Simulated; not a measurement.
# Bond angles in amorphous GeSe₄

Amorphous GeSe₄ at 4.70 g/cm³. 80 atoms were held at 1500 K for 1.05 ps with the machine-learned potential MACE-MP-0b2 and cooled to 300 K within 4 ps, a quench that leaves the atoms little time to order. After that cell and atoms were relaxed with PBE+D3(BJ), which took the density from 4.30 to 4.70 g/cm³.

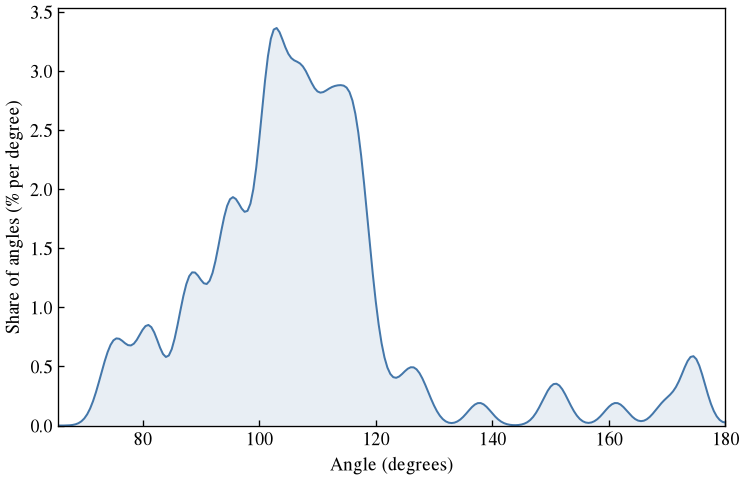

The Se–Ge–Se angles average 107.7° with a standard deviation of 19.9°; 14 of the 16 Ge atoms have four neighbours and 2 five, counted to 3.2 Å. The curve is smoothed by 2°.

Values given without a source come from calculations.

Measured cost: 22 min on 4 threads of Arm Neoverse V1, shared host (cell relaxation, PBE+D3(BJ), GeSe4, 80 atoms, k-mesh 1×1×1, cutoff 420 eV).
